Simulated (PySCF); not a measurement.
# C₅H₇N: electronic excitations at several levels of theory

Aim: compute the electronic excitations of C₅H₇N (`C=CC(=N)C=C`) at several levels, and see how far they spread and what each costs.

Programs: PySCF 2.14.0, with density-fitted response routines of our own. Each step states its level of theory. These are calculated values for one molecule in the gas phase, unless marked as measured. Atoms count from 0, in the outputs and in this text.

## 1. The molecule as given

13 atoms, charge 0, multiplicity 1; geometry from: MMFF94s. The atoms were then displaced at random by about 0.03 Å, so the start is not that level's minimum.

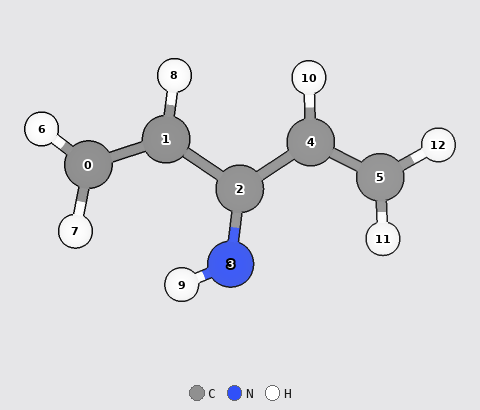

As it starts; carbon grey, nitrogen blue, hydrogen white, atoms numbered; sticks join atoms by distance.

## 2. Geometry optimisation at PBE0-D3(BJ)/def2-SVP

Job settings and geometry (Å):

```
{"job": {"xc": "PBE0", "basis": "def2-SVP", "d3": "d3bj", "grid": 1, "shake": 0.03, "kind": "geom"}, "charge": 0, "multiplicity": 1}
C      2.456060    -0.077810     0.288810
C      1.114650    -0.365110     0.543690
C     -0.118690     0.150830    -0.221140
N      0.079680     0.995180    -1.193910
C     -1.358900    -0.409850     0.279000
C     -2.527160    -0.021060    -0.253610
H      3.239570    -0.419530     0.863590
H      2.716310     0.702700    -0.529150
H      0.939580    -1.032100     1.419710
H      0.927940     1.258470    -1.374820
H     -1.360230    -1.092800     1.168570
H     -2.539160     0.661930    -1.061120
H     -3.539030    -0.402970     0.092600
```

Command:

```
$ OMP_NUM_THREADS=1 python probes_run.py task.json out
```

One launch serves the whole session: the jobs run in the order shown.

The program printed:

```text
step   0  E = -248.91672395  max force = 0.176574
step   1  E = -248.95111687  max force = 0.036136
step   2  E = -248.95184631  max force = 0.016205
step   3  E = -248.95373494  max force = 0.008493
step   4  E = -248.95410251  max force = 0.002088
step   5  E = -248.95404684  max force = 0.002464
step   6  E = -248.95417259  max force = 0.000851
step   7  E = -248.95418083  max force = 0.000682
step   8  E = -248.95419621  max force = 0.000772
step   9  E = -248.95421534  max force = 0.000950
step  10  E = -248.95424658  max force = 0.000619
step  11  E = -248.95428808  max force = 0.000475
step  12  E = -248.95433693  max force = 0.000438
step  13  E = -248.95435362  max force = 0.000382
step  14  E = -248.95435519  max force = 0.000163
optimisation converged
```

Run time: 67 s. Hardware: 1 thread of Arm Neoverse V1, shared host; peak memory 0.5 GiB.

Step by step: (the energy doesn't fall at every step)

| step | energy from step 0 (eV) | largest force component (eV/Å) |
| --- | --- | --- |
| 0 | 0.0000 | 9.0798 |
| 1 | -0.9359 | 1.8582 |
| 2 | -0.9557 | 0.8333 |
| 3 | -1.0071 | 0.4367 |
| 4 | -1.0171 | 0.1074 |
| 5 | -1.0156 | 0.1267 |
| 6 | -1.0190 | 0.0438 |
| 7 | -1.0193 | 0.0351 |
| 8 | -1.0197 | 0.0397 |
| 9 | -1.0202 | 0.0489 |
| 10 | -1.0210 | 0.0318 |
| 11 | -1.0222 | 0.0244 |
| 12 | -1.0235 | 0.0225 |
| 13 | -1.0240 | 0.0196 |
| 14 | -1.0240 | 0.0084 |

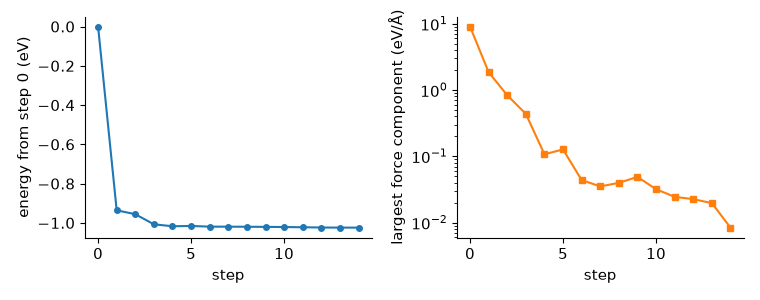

Energy and force, step by step.

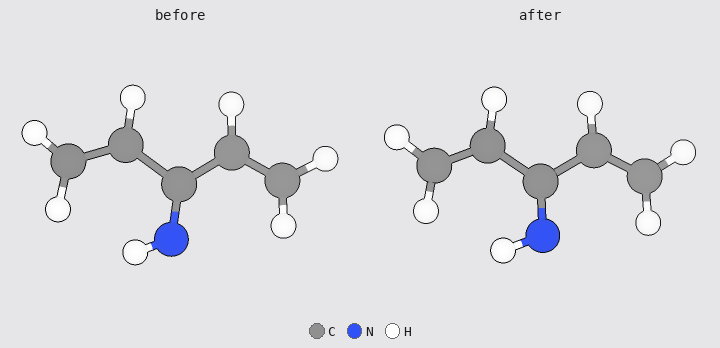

The geometry before (left) and after (right).

Close pairs (by a distance rule), those that changed most:

| bond | before (Å) | after (Å) | change (Å) |
| --- | --- | --- | --- |
| N3–H9 | 0.906 | 1.024 | +0.117 |
| C0–H7 | 1.160 | 1.095 | -0.065 |
| C0–H6 | 1.030 | 1.092 | +0.062 |
| C0–C1 | 1.395 | 1.336 | -0.060 |
| C1–C2 | 1.540 | 1.486 | -0.054 |
| C5–H12 | 1.136 | 1.092 | -0.043 |
| C5–H11 | 1.058 | 1.094 | +0.036 |
| C2–C4 | 1.450 | 1.484 | +0.034 |

The next job starts from the end point, and lists it.

| at the end point | value |
| --- | --- |
| point group (found at 0.08 Å tolerance) | C1 |
| rotational constants (GHz, main isotopes) | 9.443, 2.254, 1.850 |
| dipole moment (D) | 1.95 |

## 3. TDDFT and polarisability: CAM-B3LYP/def2-SVPD

Job settings and geometry (Å):

```
{"job": {"kind": "uv", "xc": "CAM-B3LYP", "basis": "def2-SVPD", "ip": true}, "charge": 0, "multiplicity": 1}
C      2.395119    -0.134763     0.106268
C      1.160383    -0.194277     0.612376
C     -0.064411     0.256710    -0.098809
N     -0.093863     1.145333    -1.017192
C     -1.324073    -0.405740     0.320561
C     -2.505393    -0.156986    -0.251107
H      3.261394    -0.479630     0.675383
H      2.584456     0.248160    -0.902309
H      1.010228    -0.628603     1.607308
H      0.843459     1.526346    -1.174238
H     -1.248756    -1.134890     1.133914
H     -2.571803     0.570742    -1.064958
H     -3.416119    -0.664525     0.075024
```

Level: TDDFT CAM-B3LYP/def2-SVPD, vertical, gas phase, core orbitals frozen in the response.

The program printed:

```text
coarse grid: 10832 points
cycle   1  E = -249.0206477237  dE =  7.198e-01  |g| = 4.348e-01  |ddm| = 6.064e+00
cycle   2  E = -248.9983808103  dE =  2.227e-02  |g| = 5.827e-01  |ddm| = 2.577e+00
cycle   3  E = -249.0706581077  dE = -7.228e-02  |g| = 6.891e-02  |ddm| = 1.654e+00
cycle   4  E = -249.0717824097  dE = -1.124e-03  |g| = 2.995e-02  |ddm| = 1.695e-01
cycle   5  E = -249.0720198941  dE = -2.375e-04  |g| = 6.890e-03  |ddm| = 7.768e-02
cycle   6  E = -249.0720307735  dE = -1.088e-05  |g| = 3.050e-03  |ddm| = 2.013e-02
cycle   7  E = -249.0720336965  dE = -2.923e-06  |g| = 9.946e-04  |ddm| = 7.185e-03
final grid: 104640 points
cycle   8  E = -249.1197673919  dE = -2.603e-05  |g| = 2.750e-03  |ddm| = 9.091e-02
cycle   9  E = -249.1197682946  dE = -9.027e-07  |g| = 2.240e-03  |ddm| = 1.058e-02
cycle  10  E = -249.1197695721  dE = -1.278e-06  |g| = 3.357e-04  |ddm| = 3.720e-03
cycle  11  E = -249.1197695957  dE = -2.352e-08  |g| = 1.880e-04  |ddm| = 9.620e-04
cycle  12  E = -249.1197696051  dE = -9.431e-09  |g| = 2.356e-05  |ddm| = 4.614e-04
cycle  13  E = -249.1197696052  dE = -1.111e-10  |g| = 1.488e-05  |ddm| = 1.266e-04
converged SCF energy = -249.1197696052

Static polarisability (au): isotropic 70.226, principal 45.054 67.053 98.573

Singlet excitations
state   eV       nm        f      main configurations
  1   4.3255    286.6   0.00234   H-1->L 0.88
  2   5.1590    240.3   0.05759   H->L 0.96
  3   5.8406    212.3   0.35546   H-2->L 0.90
  4   6.9855    177.5   0.05008   H-3->L 0.79, H->L+1 0.10
  5   7.0297    176.4   0.13265   H->L+1 0.65, H-1->L+1 0.20, H-3->L 0.09
  6   7.1053    174.5   0.05480   H-1->L+1 0.63, H->L+1 0.21
  7   7.2385    171.3   0.03083   H->L+2 0.79
  8   7.5446    164.3   0.01629   H->L+3 0.41, H-1->L+2 0.31, H-2->L+2 0.13
  9   7.7253    160.5   0.00348   H-5->L 0.51, H-4->L 0.19
 10   7.7766    159.4   0.05774   H-1->L+2 0.35, H-2->L+2 0.20, H->L+3 0.13

Triplet excitations (Tamm-Dancoff, eV): 3.0005 3.6169 3.8777 5.2312
Vertical ionisation energy (delta-SCF) = 9.4001 eV
Vertical electron affinity (delta-SCF) = 0.1053 eV
```

Wall time 2.5 min (1 thread of Arm Neoverse V1, shared host); peak memory 0.78 GiB.

Frontier orbitals and where they lie:

| orbital | eV | atoms |
| --- | --- | --- |
| HOMO−3 | -11.64 | C5 24 %, C4 20 %, C2 13 % |
| HOMO−2 | -9.56 | C1 24 %, C0 24 %, C4 14 % |
| HOMO−1 | -9.13 | N3 55 %, C2 10 %, C1 10 % |
| HOMO | -8.66 | N3 27 %, C5 21 %, C4 18 % |
| LUMO | -0.81 | N3 19 %, C2 18 %, C0 15 % |
| LUMO+1 | 1.27 | C1 22 %, C0 20 %, C5 18 % |
| LUMO+2 | 1.43 | C0 25 %, C1 15 %, H6 11 % |

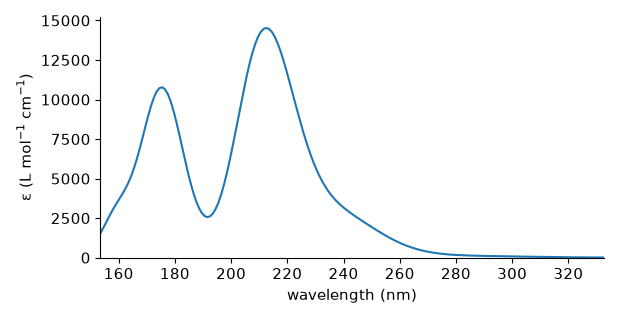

Absorption spectrum: each of the 10 states is a Gaussian band of 0.4 eV half-width at 1/e. Beyond the last state computed it falls off for lack of states.

Further results of this job:

| property | computed |
| --- | --- |
| dipole moment (D) | 2.12 |
| polarisability (Å³) | 10.41 |
| HOMO–LUMO gap (eV) | 7.84 |
| −ε(HOMO) (eV) | 8.66 |

## 4. Ultraviolet spectrum: wB97X-D/def2-SVPD

Same as in step 3 but for these lines:

```diff
@@ -1,2 +1,2 @@
-{"job": {"kind": "uv", "xc": "CAM-B3LYP", "basis": "def2-SVPD", "ip": true}, "charge": 0, "multiplicity": 1}
+{"job": {"kind": "uv", "xc": "wB97X-D", "basis": "def2-SVPD", "ip": true}, "charge": 0, "multiplicity": 1}
 C      2.395119    -0.134763     0.106268
```

Method: TDDFT wB97X-D/def2-SVPD, vertical, gas phase, core orbitals frozen in the response.

The program printed:

```text
coarse grid: 10832 points
cycle   1  E = -249.0806246703  dE =  7.513e-01  |g| = 4.350e-01  |ddm| = 5.605e+00
cycle   2  E = -249.0727461659  dE =  7.879e-03  |g| = 5.328e-01  |ddm| = 2.145e+00
cycle   3  E = -249.1325068770  dE = -5.976e-02  |g| = 5.305e-02  |ddm| = 1.350e+00
cycle   4  E = -249.1332787311  dE = -7.719e-04  |g| = 2.630e-02  |ddm| = 1.657e-01
cycle   5  E = -249.1334745390  dE = -1.958e-04  |g| = 7.339e-03  |ddm| = 8.428e-02
cycle   6  E = -249.1334902508  dE = -1.571e-05  |g| = 2.711e-03  |ddm| = 2.441e-02
cycle   7  E = -249.1334935143  dE = -3.264e-06  |g| = 9.974e-04  |ddm| = 1.089e-02
final grid: 104640 points
cycle   8  E = -249.1704644044  dE = -5.927e-05  |g| = 3.390e-03  |ddm| = 1.326e-01
cycle   9  E = -249.1704645848  dE = -1.803e-07  |g| = 3.630e-03  |ddm| = 2.230e-02
cycle  10  E = -249.1704674206  dE = -2.836e-06  |g| = 6.539e-04  |ddm| = 1.025e-02
cycle  11  E = -249.1704675297  dE = -1.091e-07  |g| = 2.094e-04  |ddm| = 3.518e-03
cycle  12  E = -249.1704675426  dE = -1.291e-08  |g| = 5.748e-05  |ddm| = 6.866e-04
cycle  13  E = -249.1704675440  dE = -1.385e-09  |g| = 3.295e-05  |ddm| = 2.585e-04
cycle  14  E = -249.1704675444  dE = -3.716e-10  |g| = 5.285e-06  |ddm| = 1.060e-04
converged SCF energy = -249.1704675444

Static polarisability (au): isotropic 70.617, principal 45.807 67.193 98.852

Singlet excitations
state   eV       nm        f      main configurations
  1   4.3132    287.5   0.00232   H-1->L 0.89
  2   5.1855    239.1   0.05950   H->L 0.96
  3   5.8455    212.1   0.36084   H-2->L 0.92
  4   6.9721    177.8   0.02498   H-3->L 0.87
  5   7.0246    176.5   0.05614   H-1->L+1 0.61, H->L+1 0.28
  6   7.1103    174.4   0.16571   H->L+1 0.65, H-1->L+1 0.25
  7   7.5116    165.1   0.03739   H->L+2 0.74
  8   7.7216    160.6   0.00320   H-5->L 0.55, H-4->L 0.22
  9   7.8151    158.6   0.01745   H-1->L+2 0.32, H->L+3 0.32, H-2->L+2 0.16
 10   7.8449    158.0   0.00598   H-4->L 0.46, H-5->L 0.24, H-6->L 0.14

Triplet excitations (Tamm-Dancoff, eV): 3.0913 3.6655 3.9582 5.3559
Vertical ionisation energy (delta-SCF) = 9.3724 eV
Vertical electron affinity (delta-SCF) = 0.0341 eV
```

Run time: 2.1 min. Hardware: 1 thread of Arm Neoverse V1, shared host; peak memory 0.76 GiB.

This run: HOMO -9.20 eV, LUMO -0.15 eV; lowest singlet 4.31 eV.

[end of part 1 of 2]
